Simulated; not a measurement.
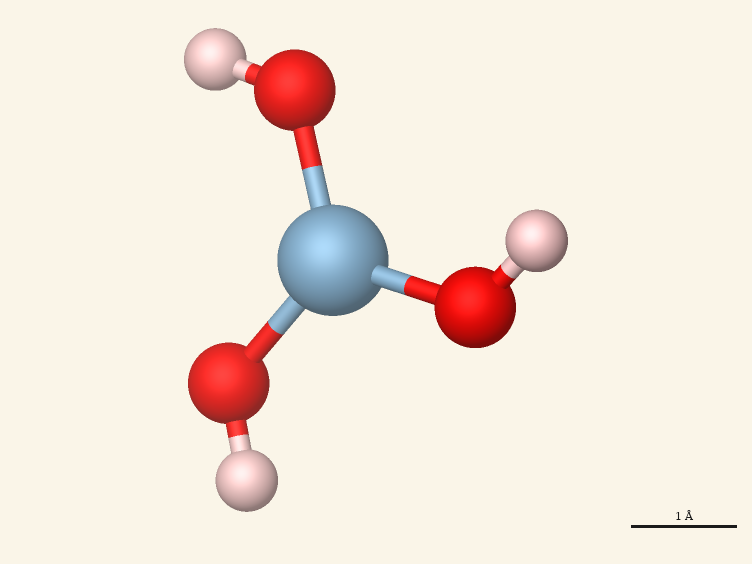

Rendered structure (ball-and-stick style). Every bond is drawn as one stick, whatever its order. Colours: aluminium light blue, oxygen red, hydrogen pink.

The computed structure is the end point of a PBE0-D4/def2-TZVP optimisation.

What does the picture show?

The molecule is AlH3O3. The point group is C3h. All atoms lie on one plane. Coordination: 1 Al trigonal planar; 3 O bent.

More results for the same structure follow; atom numbers are the same in all pictures, views and colours differ.

### Electronic properties

Properties computed with RHF-CCSD(T), frozen core/def2-TZVPP.

**Give the T1 diagnostic at this level.**

0.012.

### Vibrations

Harmonic vibrations computed with RKS PBE0-D4/def2-TZVP at a stationary point of the same level.

**List the wavenumbers.**

15 modes: 223, 223, 283, 325, 354, 354, 639, 654, 654, 714, 946, 946, 3965, 3965, 3966 cm⁻¹.

### Charges

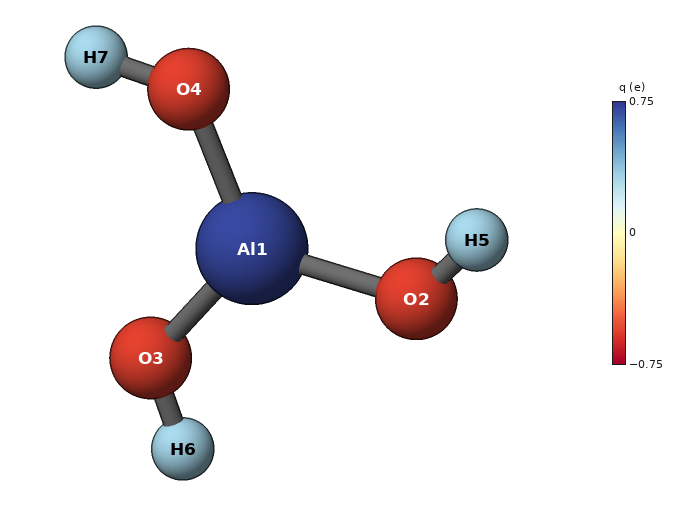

Atoms are coloured by their Mulliken charges. Properties computed with RKS PBE0-D4/def2-TZVP.

Give the Mulliken charges atom by atom.

```csv
atom,value (e)
Al1,0.71
O2,−0.56
O3,−0.56
O4,−0.56
H5,0.32
H6,0.32
H7,0.32
```

Mulliken values depend strongly on the basis set and can even reverse the polarity of a bond.

Wall time of the runs with 7 atoms in the input: PBE0-D4/def2-TZVP relaxation, 23 s; CCSD(T)/def2-TZVPP, 30 s; PBE0-D4/def2-TZVP vibrational analysis, 94 s. They ran on 4 threads of AMD EPYC 7R13. The times give a sense of scale, and aren't a controlled comparison. The hosts were shared, so the times are rough. The program was a development build.
